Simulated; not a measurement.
# Quasiparticle gap of SnS2/SnS2 (1T multilayer), part 2 of 2

Aim: the quasiparticle gap of SnS2/SnS2 (1T multilayer), starting from PBE.

PBE, then G0W0 on it, plane waves, PAW. Known limits of the many-body steps: finite bands, screening cutoff and k mesh; no spin-orbit coupling in G0W0; screening cutoff under 40 eV in some runs.

So far. Step 2 (Relaxation): The program's warnings for this run: band table not solved further. Step 3 (The PBE band structure): Over mesh and path the gap is 1.519 eV, from k = (0.150, 0.000, 0.000) to k = (0.500, 0.000, 0.000). The least direct gap found is 1.734 eV, at k = (0.500, 0.000, 0.000).

### 4. G0W0 on the 6×6×1 mesh

G0W0 replaces the xc potential by a self-energy built once from the orbitals of the start. Levels are corrected in the window of bands that the input names, at points of the mesh.

This step: G0W0 on PBE, plane waves, PAW; PAW set soft_1.

input.yaml

```yaml
crystal:
  lattice:
    - [3.6694479733, 0.0, 0.0]
    - [-1.8347239866, 3.1778351627, 0.0]
    - [0.0, 0.0, 40.7]
  atoms:
    - { symbol: Sn, position: [0.0, 0.0, 0.4286956786] }
    - { symbol: S, position: [0.3333333333, 0.6666666667, 0.4650319667] }
    - { symbol: S, position: [0.6666666667, 0.3333333333, 0.3923029132] }
    - { symbol: Sn, position: [0.0, 0.0, 0.5713043214] }
    - { symbol: S, position: [0.3333333333, 0.6666666667, 0.6076970868] }
    - { symbol: S, position: [0.6666666667, 0.3333333333, 0.5349680333] }
  periodic: [true, true, false]
kpoints:
  mp_grid: { grid: [6, 6, 1] }
hamiltonian:
  xc: pbe
  pseudopotentials: { kind: paw, paw: { folder: soft_1 } }
scf:
  occupations: { method: fixed }
  convergence: { dr2_threshold: 1.0e-10 }
gw:
  n_empty_bands: 631
  ecut_chi: 70.0
  qp_bands: [v2, c2]
  qp_kpoints: band_edges
  screening: { model: contour_deformation }
```

Started as:

```console
$ dft run input.yaml --threads 3 --pin off --max-ram 92160MiB --backend cuda --events-out ev --progress --plain --runs-dir out --devices 1 --max-vram 13GiB
```

Numbers of over 12 decimals in the logs are rounded to 6 here.

Output:

```text
GPUs: using 1 of 1 available (devices: 1).
[...]
GPU FFT provider: cuFFT
GPU libraries: cuBLAS 13.8.2, cuFFT 12.4.0, cuSOLVER 12.3.4
Crystal: 6 atoms, lattice volume = 474.599 Å³
Basis set: ecut = 420 eV, 9221 PW (Γ)
Bands: 32, of which v1, the nominal top of the filled ones, is band 26 counted from 1 (25 counted from 0)
Symmetry: 12 space group operations
[...]
k-points: 7 of 36
[...]
GPU buffer pool allocated for 180000 grid points (all kernels)
[...]
SCF iter   1: F=—  HF=-15660.061582 eV  |F-HF|=—  |Δ(HF+E_count)|=         —  Δρ=2.17e-2  dr2=3.57e0  ethr=3.10e-3  ⟨swp⟩=8.0  Hψ=1206  notcnv=0  defer=28
[...]
SCF iter  14: F=-15659.033239 eV  HF=-15659.033239 eV  |F-HF|=7.46e-11  |Δ(HF+E_count)|=  3.07e-10  Δρ=1.01e-7  dr2=5.22e-11  ethr=1.00e-12  ⟨swp⟩=25.4  Hψ=1839  notcnv=0
SCF 1 converged in 14 iterations: F = -15659.033239 eV  dr2 = 5.22e-11
[...]
the band table was solved once the SCF had ended and its energy, with any forces and stress, was formed, with the checks that follow a solve (1394 applications of the Hamiltonian). They found nothing against the state; the energy, forces and stress were not computed again (output.eigenvalues in the input reference)
[...]
G₀W₀ screening: q 1/7
[... further progress lines ...]
SCF converged after 14 iterations
Free energy (F): -15659.033239 eV
[...]
Internal energy: -15659.033239 eV  (E = F + TS)
E sigma→0 (E₀):  -15659.033239 eV
Fermi energy:    -6.739415 eV
[...]
--- Band table (eV; the first three rows and the last of 7) ---
  k-point 0: bands = [... 22 lower, -6.9276, -6.9276, -6.8513, -6.8513, -4.5599, -3.9085, -2.9591, -2.9228, ... 2 higher]
  k-point 1: bands = [... 22 lower, -7.6883, -6.9201, -6.8653, -6.7394, -3.9405, -3.7450, -2.1457, -1.9346, ... 2 higher]
  k-point 2: bands = [... 22 lower, -7.4796, -7.0595, -7.0505, -6.8639, -4.8181, -4.5408, -1.9032, -1.7705, ... 2 higher]
  k-point 6: bands = [... 22 lower, -7.7312, -7.7312, -7.1411, -7.1411, -4.4157, -3.8542, -0.9772, -0.9772, ... 2 higher]
--- G₀W₀: contour deformation, 6 samples at zero and on the imaginary axis and 1 off it, 36 q-points, 631 empty bands' worth ---
  eigenvalues of the whole cell's RPA ε∞ on this k-mesh (on a slab, of 1 + 4πα/V) = 1.2332, 3.1719, 3.1719; static W/v taken at q = 0 is 0.476973
  bands read: the sum over 657 bands ends inside a degenerate multiplet in 1 slot, whose members it reads at an even weight; the widest, k=6: bands 657 to 658 (counted from 1) at 1/2 each
  gw.qp_kpoints: band_edges: 7 of 7 stored k-points solved, in 1 pass; an edge of the gap read off the rows below is read off those points alone
    ik  band        ε_KS         Σx   Σc(E_QP)       V_xc       Z   E_QP_lin       E_QP  E_QP is
     0    25     -6.8513   -18.2897     1.9349   -15.9516  0.7308    -7.2584    -7.2545  root
     0    26     -6.8513   -18.2897     1.9349   -15.9516  0.7308    -7.2584    -7.2545  root
     0    27     -4.5599   -11.5973    -3.0692   -15.2971  0.7739    -3.9231    -3.9294  root
     0    28     -3.9085   -11.8971    -3.2384   -15.8438  0.7629    -3.1896    -3.2002  root
     1    25     -6.8653   -18.1695     1.9906   -15.7627  0.7290    -7.2858    -7.2816  root
     1    26     -6.7394   -18.2538     1.9310   -15.9195  0.7320    -7.1464    -7.1427  root
     1    27     -3.9405   -11.6856    -3.3109   -15.7269  0.7549    -3.1980    -3.2102  root
     1    28     -3.7450   -11.8740    -3.4016   -16.0297  0.7504    -2.9764    -2.9909  root
     2    25     -7.0505   -18.0777     2.0764   -15.5581  0.7259    -7.4989    -7.4937  root
     2    26     -6.8639   -18.2093     1.9911   -15.7942  0.7299    -7.2923    -7.2880  root
     2    27     -4.8181   -10.8860    -3.0833   -14.6102  0.7632    -4.1702    -4.1772  root
     2    28     -4.5408   -10.7292    -3.2432   -14.6351  0.7613    -3.8693    -3.8782  root
     3    25     -7.1597   -18.0579     2.1249   -15.4776  0.7239    -7.6208    -7.6151  root
     3    26     -6.9531   -18.2006     2.0285   -15.7371  0.7285    -7.3928    -7.3881  root
     3    27     -5.2195   -10.7424    -2.9793   -14.3285  0.7653    -4.6071    -4.6128  root
     3    28     -5.0687   -10.8980    -2.9632   -14.4645  0.7648    -4.4596    -4.4655  root
     4    25     -7.2027   -17.7997     2.3011   -14.9912  0.7234    -7.7175    -7.7100  root
     4    26     -6.7833   -18.1591     2.1613   -15.5383  0.7289    -7.2479    -7.2427  root
     4    27     -3.9200   -11.8395    -3.3355   -15.9303  0.7471    -3.1506    -3.1647  root
     4    28     -3.9068   -11.6487    -3.3931   -15.7983  0.7472    -3.1353    -3.1505  root
     5    25     -7.1514   -17.8181     2.2186   -15.1196  0.7239    -7.6377    -7.6312  root
     5    26     -7.0268   -18.0612     2.2684   -15.2991  0.7245    -7.5273    -7.5205  root
     5    27     -4.4238   -11.3333    -3.1455   -15.1726  0.7545    -3.7198    -3.7299  root
     5    28     -4.2593   -11.4151    -3.2505   -15.3849  0.7513    -3.5282    -3.5402  root
     6    25     -7.1411   -17.9407     2.2625   -15.1893  0.7230    -7.6367    -7.6299  root
     6    26     -7.1411   -17.9407     2.2625   -15.1893  0.7230    -7.6367    -7.6299  root
     6    27     -4.4157   -10.8551    -3.2036   -14.7455  0.7557    -3.7193    -3.7289  root
     6    28     -3.8542   -11.4887    -3.4941   -15.7577  0.7402    -3.0618    -3.0793  root
```

Elapsed: 62 s, on 1 × NVIDIA H100 80GB HBM3 (shared by 6 runs) with 3 threads of AMD EPYC 7R13 (Zen 3), shared host; peak memory 2.4 GiB; 99 s of CPU time.

This step gave:

```yaml
bands_summed: 657
plane_waves_in_the_screening_matrix: 673
q_points_in_the_mesh: 36
g0w0_gap_over_the_corrected_points: 2.530 eV
k_of_the_valence_top: 0, 0.1667, 0
k_of_the_conduction_bottom: 0, -0.5, 0
starting_gap_on_the_mesh: 1.520 eV
z_at_the_valence_top: 0.7320
z_at_the_conduction_bottom: 0.7653
least_direct_g0w0_gap_over_the_corrected_points: 2.775 eV
```

Over all 7 irreducible mesh points the G0W0 gap is 2.530 eV, from k = (0.000, 0.167, 0.000) to k = (0.000, -0.500, 0.000). The PBE gap of this run on the mesh is 1.520 eV. The two states that bound the G0W0 gap lie that far apart at the start, so the correction of the gap is 2.530 − 1.520 = +1.010 eV.

Labels follow the order of the start: v1 is the top filled band, c1 the lowest empty one; levels that stay degenerate share a row, the window can cut a multiplet, doubted levels are not marked in this list, bands outside the window were not corrected, and the list may be a part of the corrected levels. The levels before and after the correction (eV, zero at the valence-band top of each column):

|  | conduction bottom | valence top |
| --- | --- | --- |
| Kohn-Sham | 1.52 | 0.00 |
| G0W0 | 2.53 | 0.00 |

|  | level | occupation | energy (eV) |
| --- | --- | --- | --- |
| Kohn-Sham | (0 0.167 0) v2 | 2 | -0.126 |
| Kohn-Sham | (0 0.167 0) v1 | 2 | 0.000 |
| Kohn-Sham | (0 0.167 0) c1 | 0 | 2.799 |
| Kohn-Sham | (0 0.167 0) c2 | 0 | 2.994 |
| Kohn-Sham | (0 -0.5 0) v2 | 2 | -0.420 |
| Kohn-Sham | (0 -0.5 0) v1 | 2 | -0.214 |
| Kohn-Sham | (0 -0.5 0) c1 | 0 | 1.520 |
| Kohn-Sham | (0 -0.5 0) c2 | 0 | 1.671 |
| G0W0 | (0 0.167 0) v2 | 2 | -0.139 |
| G0W0 | (0 0.167 0) v1 | 2 | 0.000 |
| G0W0 | (0 0.167 0) c1 | 0 | 3.933 |
| G0W0 | (0 0.167 0) c2 | 0 | 4.152 |
| G0W0 | (0 -0.5 0) v2 | 2 | -0.472 |
| G0W0 | (0 -0.5 0) v1 | 2 | -0.245 |
| G0W0 | (0 -0.5 0) c1 | 0 | 2.530 |
| G0W0 | (0 -0.5 0) c2 | 0 | 2.677 |

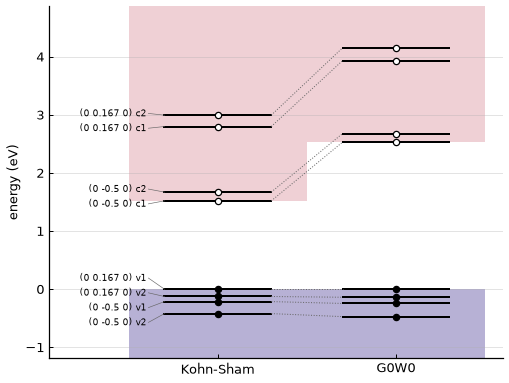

Levels before and after the correction. Shaded: valence and conduction bands. Filled marks are occupied levels, open marks empty ones.

The parts of the quasiparticle energy for the two states that bound the G0W0 gap, in eV on the run's own scale (QP = start + Σx + Σc − Vxc, with Σc at the quasiparticle energy):

| edge | k | band | start | Σx | Σc | Vxc | Z | QP |
| --- | --- | --- | --- | --- | --- | --- | --- | --- |
| valence top | (0.000, 0.167, 0.000) | 26 | −6.739 | −18.254 | 1.931 | −15.919 | 0.732 | −7.143 |
| conduction bottom | (0.000, -0.500, 0.000) | 27 | −5.220 | −10.742 | −2.979 | −14.329 | 0.765 | −4.613 |

### 5. Spin-orbit coupling in PBE

This run has two-component orbitals with spin-orbit coupling.

This step: DFT, PBE with spin-orbit coupling, plane waves, PAW; PAW set soft_1.

input.yaml: that of step 4 with these lines changed.

```diff
@@ -15,13 +15,21 @@
   mp_grid: { grid: [6, 6, 1] }
+  band_path:
+    path:
+      - [0.0, 0.0, 0.0]
+      - [0.5, 0.0, 0.0]
+      - [0.3333333333, 0.3333333333, 0.0]
+      - [0.15, 0.0, 0.0]
+    npoints: 1
 hamiltonian:
   xc: pbe
-  pseudopotentials: { kind: paw, paw: { folder: soft_1 } }
+  pseudopotentials: { kind: paw_fr, paw: { folder: soft_1 } }
 scf:
   occupations: { method: fixed }
-  convergence: { dr2_threshold: 1.0e-10 }
-gw:
-  n_empty_bands: 631
-  ecut_chi: 70.0
-  qp_bands: [v2, c2]
-  qp_kpoints: band_edges
-  screening: { model: contour_deformation }
+  n_extra_bands: 12
+magnetization:
+  noncollinear: true
+  spin_orbit: true
+output:
+  eigenvalues: true
+  forces: true
+  stress: true
```

Output:

```text
[...]
GPUs: using 1 of 1 available (devices: 1).
[...]
non-collinear run that drives no moment, with spin-orbit: no starting moment large enough to seed its density (crystal.atoms[].spin), no starting occupations that ask for one, no magnetisation constraint and no magnetic field, so the semilocal B_xc is pinned to zero
[...]
GPU FFT provider: cuFFT
GPU libraries: cuBLAS 13.8.2, cuFFT 12.4.0, cuSOLVER 12.3.4
Crystal: 6 atoms, lattice volume = 474.599 Å³
Basis set: ecut = 420 eV, 9221 PW (Γ), exchange–correlation on 50×50×576 points (8 copies of the dense FFT grid, shifted against one another)
Bands: 64, of which v1, the nominal top of the filled ones, is band 52 counted from 1 (51 counted from 0)
Symmetry: 12 space group operations + 12 with time reversal
[...]
k-points: 7 of 36
Projection manifold: j_resolved (fully-relativistic pseudo-atomic orbitals)
[...]
GPU buffer pool allocated for 180000 grid points (all kernels)
[...]
SCF iter   1: F=—  HF=-15664.342250 eV  |F-HF|=—  |Δ(HF+E_count)|=         —  Δρ=2.18e-2  dr2=3.60e0  dr2_m=0.00e0 (ungated)  ethr=3.10e-3  |M|=0.00e0 ∫|m|=0.00e0 μB  |m|>n=0.0e0 m-floor=0.0e0 τ_xc=0.0e0  β_m=0.30  ⟨swp⟩=7.0  Hψ=1189  notcnv=0  defer=56
[...]
spin=Noncollinear: Resta preconditioning applied to the charge; magnetization (m_x, m_y, m_z) channels mix plain (no charge-response kernel on spin).
[...]
Absolute magnetization: 0.0000 μB (∫|m|)
  site 0: m = (+0.0000, +0.0000, +0.0000) μB, |m| = 0.0000 μB  (R = 1.07 Å)
  site 1: m = (+0.0000, +0.0000, +0.0000) μB, |m| = 0.0000 μB  (R = 1.07 Å)
  site 2: m = (+0.0000, +0.0000, +0.0000) μB, |m| = 0.0000 μB  (R = 1.07 Å)
  site 3: m = (+0.0000, +0.0000, +0.0000) μB, |m| = 0.0000 μB  (R = 1.07 Å)
  site 4: m = (+0.0000, +0.0000, +0.0000) μB, |m| = 0.0000 μB  (R = 1.07 Å)
  site 5: m = (+0.0000, +0.0000, +0.0000) μB, |m| = 0.0000 μB  (R = 1.07 Å)
Free energy (F): -15663.326837 eV
[...]
Internal energy: -15663.326837 eV  (E = F + TS)
E sigma→0 (E₀):  -15663.326837 eV
Fermi energy:    -6.734256 eV
[...]
--- Forces (eV/Å), atoms counted from 1 ---
  atom   1  Sn    -0.00000000     0.00000000    -0.06675334
  atom   2  S     -0.00000000     0.00000000    -0.02868144
  atom   3  S      0.00000000    -0.00000000    -0.08501457
  atom   4  Sn     0.00000000    -0.00000000     0.06675334
  atom   5  S      0.00000000     0.00000000     0.08501457
  atom   6  S      0.00000000    -0.00000000     0.02868144
  max |Σ_I F_I| component: 4.60e-17 eV/Å
--- 2D stress c σ (N/m, compression-positive) ---
        2.377693      -0.000000       0.000000
       -0.000000       2.377693       0.000000
        0.000000       0.000000       0.000000
  P = ½ c Tr σ = 2.3777 N/m
--- Band table (eV; the first three rows and the last of 7) ---
  k-point 0: bands = [... 48 lower, -6.8723, -6.8723, -6.8259, -6.8259, -4.5541, -4.5541, -3.9030, -3.9030, ... 8 higher]
  k-point 1: bands = [... 48 lower, -6.8613, -6.8613, -6.7343, -6.7343, -3.9382, -3.9382, -3.7418, -3.7418, ... 8 higher]
  k-point 2: bands = [... 48 lower, -7.0457, -7.0457, -6.8595, -6.8595, -4.8136, -4.8136, -4.5376, -4.5376, ... 8 higher]
  k-point 6: bands = [... 48 lower, -7.1461, -7.1461, -7.1332, -7.1332, -4.4111, -4.4111, -3.8495, -3.8495, ... 8 higher]
[key lines of the parts left out:]
SCF converged after 11 iterations
Magnetization: |M| = 0.0000 μB,  M = (+0.0000, +0.0000, +0.0000) μB
```

The job ended after 13 s (1 × NVIDIA H100 80GB HBM3 (shared by 6 runs) with 3 threads; peak memory 1.1 GiB).

This step gave:

* gap: 1.520 eV
* valence top at: k = (0.150, 0.000, 0.000)
* conduction bottom at: M
* least direct gap: 1.737 eV
* cell height: 40.70 Å
* thickness between outer atoms: 8.767 Å
* ionisation potential (top face): 6.734 eV
* electron affinity (top face): 5.214 eV

Over mesh and listed points the gap is 1.520 eV, from k = (0.150, 0.000, 0.000) to k = (0.500, 0.000, 0.000). The least direct gap found is 1.737 eV, at k = (0.500, 0.000, 0.000). PBE+SOC against PBE: 1.520 − 1.519 = +0.001 eV, with the same mesh, set of files (read in its fully relativistic form for the spin-orbit run) and cutoff, and both edges at the same k points. The spin-orbit run sees mesh and listed points alone, so its gap is an upper bound: the coupling can move an edge off these points, and the change over the zone, its sign included where it is small, is not known.

### 6. Side by side

Each gap is the least one over the points named; times are wall times on shared hosts, not benchmarks. A G0W0 time includes the run's own self-consistent start. Runs with listed points see these and the mesh alone, so an edge that moves elsewhere is missed. Rows marked * are further runs, not shown as steps, whose inputs differ from the G0W0 step on the same start in the columns given; solver thresholds can differ too. Symmetry makes (0.500, 0.000, 0.000) and (0.000, -0.500, 0.000) one point.

| level | mesh | files, cutoff | bands summed, screening | points | gap (eV) | valence top | conduction bottom | least direct gap (eV) | time |
| --- | --- | --- | --- | --- | --- | --- | --- | --- | --- |
| PBE | 6×6×1 | soft_1 PAW, 420 eV | - | mesh and path | 1.519 | (0.150, 0.000, 0.000) | (0.500, 0.000, 0.000) | 1.734 | 9 s |
| PBE+SOC | 6×6×1 | soft_1 PAW, 420 eV | - | mesh and listed points | 1.520 | (0.150, 0.000, 0.000) | (0.500, 0.000, 0.000) | 1.737 | 13 s |
| G0W0@PBE* | 6×6×1 | soft_1 PAW, 420 eV | 278, 38 eV | all 7 irreducible mesh points | 2.535 | (0.000, 0.167, 0.000) | (0.000, -0.500, 0.000) | 2.795 | 39 s |
| G0W0@PBE | 6×6×1 | soft_1 PAW, 420 eV | 657, 70 eV | all 7 irreducible mesh points | 2.530 | (0.000, 0.167, 0.000) | (0.000, -0.500, 0.000) | 2.775 | 62 s |

### 7. Results

| Property | Result |
| --- | --- |
| PBE gap over mesh and path | 1.519 eV, from k = (0.150, 0.000, 0.000) to k = (0.500, 0.000, 0.000) |
| G0W0@PBE gap over all 7 irreducible mesh points | 2.530 eV, from k = (0.000, 0.167, 0.000) to k = (0.000, -0.500, 0.000) |
| PBE+SOC gap over mesh and listed points | 1.520 eV |
| GW settings | 6×6×1 mesh, 631 empty bands, screening to 70 eV, PAW set soft_1 files |
| known limits | finite bands, screening cutoff and k mesh; no spin-orbit coupling in G0W0; screening cutoff under 40 eV in some runs |

What this shows: Over all 7 irreducible mesh points the G0W0 gap is 2.530 eV, from k = (0.000, 0.167, 0.000) to k = (0.000, -0.500, 0.000). The PBE gap of this run on the mesh is 1.520 eV. The two states that bound the G0W0 gap lie that far apart at the start, so the correction of the gap is 2.530 − 1.520 = +1.010 eV. The valence state moves by −7.143 − (−6.739) = −0.404 eV and the conduction state by −4.613 − (−5.220) = +0.607 eV, on the run's own scale; with 278 bands the edge states move by −0.113 and +0.903 eV, so the split between the edges depends on the bands and cutoff. Over mesh and path, PBE puts the valence top at k = (0.150, 0.000, 0.000), which is no corrected point. The start's gap on the mesh of the G0W0 run, 1.520 eV, is no wider than the 1.519 eV found there, so it is not shown that this mesh misses an edge. Levels at other points were not corrected, so a lower G0W0 gap elsewhere in the zone is not ruled out. From 278 bands and 38 eV to 657 bands and 70 eV the gap moves by 2.530 − 2.535 = −0.005 eV; bands and screening cutoff rise together, so their parts are not told apart. Two runs can't test a law of convergence, so the limit is not known. PBE+SOC against PBE: 1.520 − 1.519 = +0.001 eV, with the same mesh, set of files (read in its fully relativistic form for the spin-orbit run) and cutoff, and both edges at the same k points. The spin-orbit run sees mesh and listed points alone, so its gap is an upper bound: the coupling can move an edge off these points, and the change over the zone, its sign included where it is small, is not known. What spin-orbit coupling does to the G0W0 levels was not computed, so no sum with the G0W0 gap is formed. The G0W0 runs are scalar-relativistic. No pair of G0W0 runs that differ in the mesh alone is shown (6×6×1 is a supercell whose nearest images lie 22 Å apart), so the error from the mesh is not known here. G0W0 is shown with one set of atomic data (soft_1 PAW), so the error from the files is not known here. A screening cutoff under 40 eV is crude: G0W0@PBE with 278 bands at 38 eV.

[Paths, hosts, dates, memory and timing lines, banners, echoed tables and standing remarks are left out of the program output.]

[Logs are printed without paths, hosts, clocks, repeated set-up lines and the standing remarks that a program may print on its own settings, such as how far it seeks lower states.]

[Runs of the session that timed out or met a known fault of the program may be left out.]

[Cells called generated may have been cut or substituted from an entry of the Crystallography Open Database or the Materials Project.]

[Hosts, paths, dates, database ids (printed as entryN), source tags and the programs' standing remarks are cut or masked in the printed files.]
